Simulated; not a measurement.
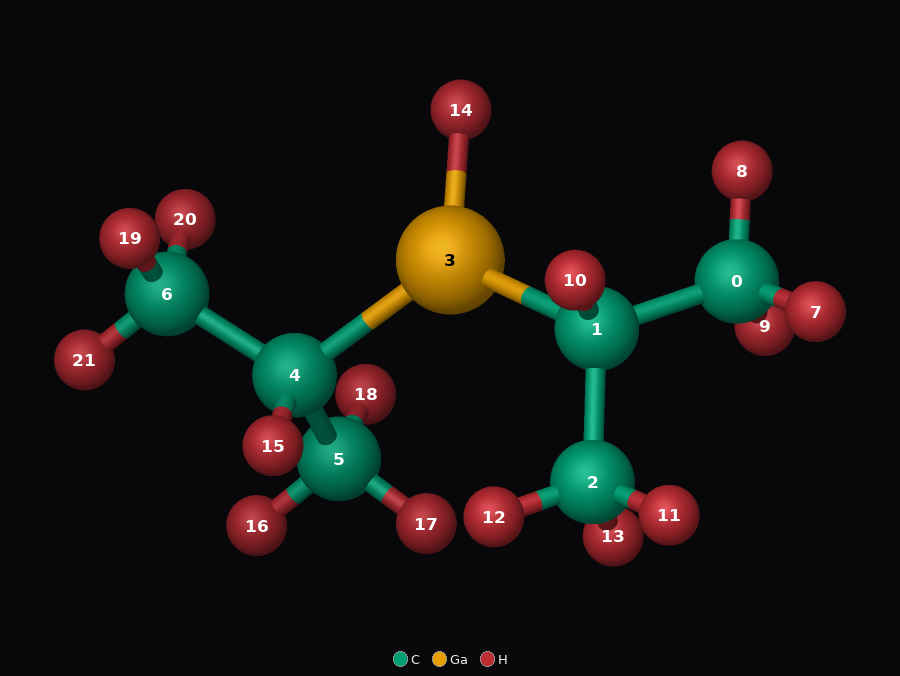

Starting geometry of the run. Atoms are numbered from 0, in the order of the input.

Input:

```yaml
crystal:
  periodic: [false, false, false]
  atoms:
    - {symbol: C, position_ang: [-0.927224, -2.495627, 1.350855]}
    - {symbol: C, position_ang: [-1.308862, -1.221078, 0.603990]}
    - {symbol: C, position_ang: [-1.519228, -1.484301, -0.882463]}
    - {symbol: Ga, position_ang: [-0.034337, 0.266718, 0.966563]}
    - {symbol: C, position_ang: [0.601526, 1.498798, -0.463985]}
    - {symbol: C, position_ang: [1.780615, 0.834679, -1.176630]}
    - {symbol: C, position_ang: [0.983225, 2.876997, 0.057625]}
    - {symbol: H, position_ang: [-1.685585, -3.277004, 1.218015]}
    - {symbol: H, position_ang: [-0.811862, -2.325508, 2.424338]}
    - {symbol: H, position_ang: [0.018165, -2.908711, 0.983532]}
    - {symbol: H, position_ang: [-2.260060, -0.861011, 1.024436]}
    - {symbol: H, position_ang: [-2.284951, -2.252182, -1.047829]}
    - {symbol: H, position_ang: [-1.832897, -0.587363, -1.423019]}
    - {symbol: H, position_ang: [-0.602189, -1.845187, -1.359466]}
    - {symbol: H, position_ang: [0.534125, 0.443201, 2.436047]}
    - {symbol: H, position_ang: [-0.213376, 1.605384, -1.189977]}
    - {symbol: H, position_ang: [2.158374, 1.469897, -1.987592]}
    - {symbol: H, position_ang: [1.513193, -0.129193, -1.620135]}
    - {symbol: H, position_ang: [2.621967, 0.663750, -0.495988]}
    - {symbol: H, position_ang: [0.136787, 3.397536, 0.514258]}
    - {symbol: H, position_ang: [1.769544, 2.813053, 0.816306]}
    - {symbol: H, position_ang: [1.363060, 3.517180, -0.748890]}
basis:
  gaussian: {orbitals: "6-31G*"}
magnetization: {spin_polarized: true, initial_magnetization: 0}
hamiltonian: {xc: {name: PBE}, dispersion: d3bjatm}
md: {timestep: 1 fs, n_steps: 20, ensemble: nve, temperature: 1000, initial_velocities: maxwell_boltzmann, seed: 727}
```

Command:

```sh
dft run in.yaml --threads 5 --pin off --events-out ev --progress --plain --max-ram 66560MiB --backend cpu
```

Result (its end):

```
mean field -58818.27088854 eV, -2161.5315866980 hartree, gradient 2.6e-5 eV, S^2 0.000000; 0 other end points of the search recorded, 0 dependent functions left out
the calculation of the forces begins
reference -58818.27093499 eV, -2161.5315884050 hartree; 41, 41 occupied and 114, 114 virtual orbitals, 2062 factors
2062 factors; their error is unknown
mean field -58818.27088854 eV, -2161.5315866979 hartree, gradient 3.4e-5 eV, S^2 0.000000; 1 other end points of the search recorded, 0 dependent functions left out
the calculation of the forces begins
reference -58818.27093499 eV, -2161.5315884050 hartree; 41, 41 occupied and 114, 114 virtual orbitals, 2062 factors
md step    20: t =    20.00 fs  T =   458.0 K  F+E_penalty+E_count = -58818.77577257 eV  E_kin = 1.184003 eV  conserved = -58817.59176970 eV  (35 SCF iters, 3 dispersion substeps)
Total energy: -58818.77581902 eV, -2161.5501425508 hartree
Atom 0 at    -0.821542    -2.478040     1.315159 Å, force     2.690245    -0.981298    -1.683248 eV/Å
Atom 1 at    -1.283845    -1.190395     0.617541 Å, force    -0.150381    -0.176458     1.495348 eV/Å
Atom 2 at    -1.672133    -1.386993    -0.823474 Å, force    -1.067533    -0.539528    -0.428259 eV/Å
Atom 3 at    -0.027302     0.249218     0.902428 Å, force     0.135961    -0.626083     1.845490 eV/Å
Atom 4 at     0.608727     1.496682    -0.326520 Å, force     2.263588     1.112608    -1.287554 eV/Å
Atom 5 at     1.900179     0.687383    -0.947590 Å, force    -2.166992    -0.094596     3.587950 eV/Å
Atom 6 at     0.859023     3.035081    -0.016552 Å, force    -0.018656    -1.593006    -2.972454 eV/Å
Atom 7 at    -1.531341    -3.267911     1.247399 Å, force    -1.479826    -0.948875    -0.272584 eV/Å
Atom 8 at    -0.599684    -2.452119     2.411348 Å, force     0.449513     0.504051    -0.667976 eV/Å
Atom 9 at     0.069585    -2.964508     0.635440 Å, force    -1.310281     1.052217     1.904891 eV/Å
Atom 10 at    -2.125600    -0.890862     1.307845 Å, force    -0.094174     0.289252    -0.843246 eV/Å
Atom 11 at    -2.658335    -1.912312    -0.844990 Å, force     0.026664     0.547747    -0.482029 eV/Å
Atom 12 at    -1.627162    -0.483453    -1.467596 Å, force    -0.586036     0.012487     0.351668 eV/Å
Atom 13 at    -1.027483    -2.082165    -1.362840 Å, force     0.692097    -0.428873     0.119679 eV/Å
Atom 14 at     0.646746     0.110936     2.315669 Å, force     0.210579     0.131154     0.474245 eV/Å
Atom 15 at    -0.002749     1.322264    -1.188528 Å, force    -1.306880     0.821365    -0.868357 eV/Å
Atom 16 at     2.292004     1.279872    -1.718855 Å, force     1.034603     0.706150    -1.500032 eV/Å
Atom 17 at     1.437412    -0.263408    -1.255767 Å, force     0.624250    -0.202116    -0.526867 eV/Å
Atom 18 at     2.579032     0.508079    -0.081935 Å, force     0.379917    -0.009495    -0.756196 eV/Å
Atom 19 at     0.141952     3.385253     0.673129 Å, force    -1.294619     0.771927     0.932865 eV/Å
Atom 20 at     1.833055     3.225131     0.421188 Å, force     0.638457    -0.022093     0.031899 eV/Å
Atom 21 at     0.744281     3.581484    -1.033595 Å, force     0.329503    -0.326536     1.544767 eV/Å
Dipole moment:    -0.107593     0.067817    -0.241133 e Å
```

The calculation finished and met its thresholds.

The run behind this (22 atoms in its input) took 88 s (wall time) on 5 threads of AMD EPYC 7R13. The host was shared, and the program was a development build.
